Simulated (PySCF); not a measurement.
C2H5F3Si

```xyz
11

Si   -0.4724   -0.4067   -1.2771
C    -0.1887   -0.4408    0.5389
C     0.6670    0.7211    1.0439
H     0.2776   -1.4112    0.7815
H    -1.1767   -0.4504    1.0302
H     0.8101    0.6653    2.1330
H     1.6632    0.7177    0.5762
H     0.1997    1.6918    0.8189
F     0.9095   -0.4224   -2.0960
F    -1.2591    0.9151   -1.7389
F    -1.3321   -1.6648   -1.7800
```

Geometry: PBE0-D3(BJ)/def2-SVP.

The calculation used PBE0/pcSseg-1, SCF density, gas phase, non-relativistic in PySCF 2.14.0.

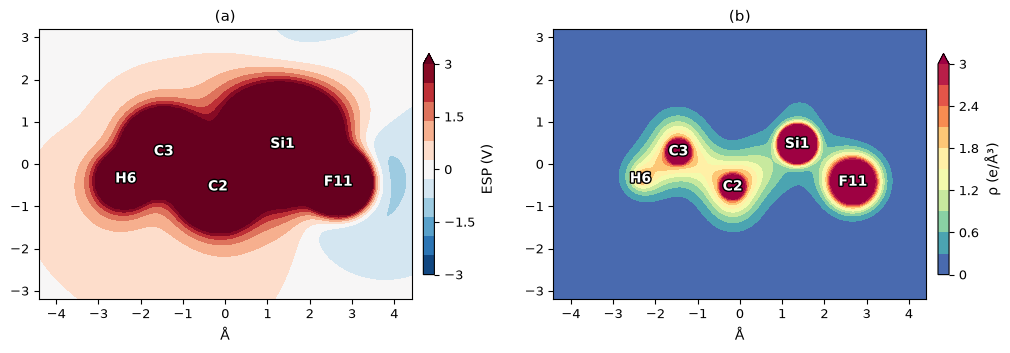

Figure 1. (a) molecular electrostatic potential; (b) electron density on the plane of atoms Si1, C2 and C3.

Q: What does the map show?

A:
- The plane passes through Si, C, H and F nuclei.
- C–C (1.53 Å): ρ is about 1.6 e/Å³ halfway.
- Si–F (1.60 Å): the density is about 1.1 e/Å³ at the midpoint.
- C–Si (1.84 Å): ρ is about 1.1 e/Å³ halfway.
- C–H (1.10 Å): the density is about 2 e/Å³ at the midpoint.
- In this plane, outside the dense part of the molecule, the potential is most negative (−0.9 V) near F11.

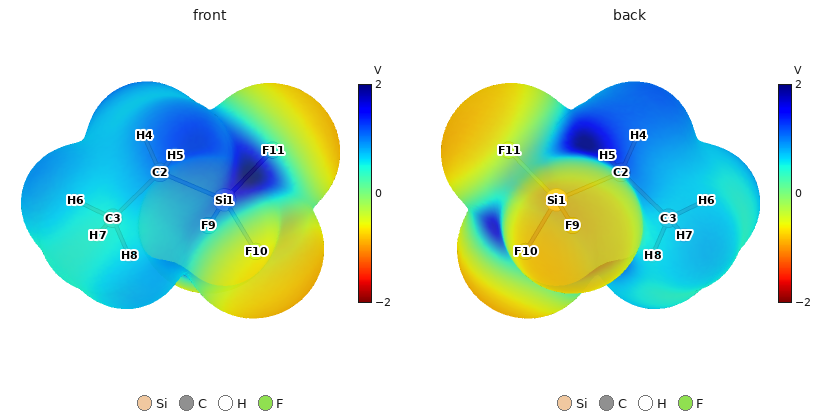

Figure 2. The molecular electrostatic potential painted on the density surface at 0.002 e/bohr³, seen from the front and from behind; red is negative and blue positive.

Q: Which sites attract a positive test charge, and which a negative one?

A: A positive charge is drawn to the negative regions and a negative charge to the positive ones. The most negative region (about −0.9 V) lies over F9, F10 and F11, the most positive (about +1.9 V) over Si1.

Cost: the PBE0/pcSseg-1 NMR shielding run behind this (11 atoms in its input) needed 59 s on one thread of Intel Xeon at 2.5 GHz, with a peak memory of 0.68 GiB. The host was shared with other jobs, which can slow a run.
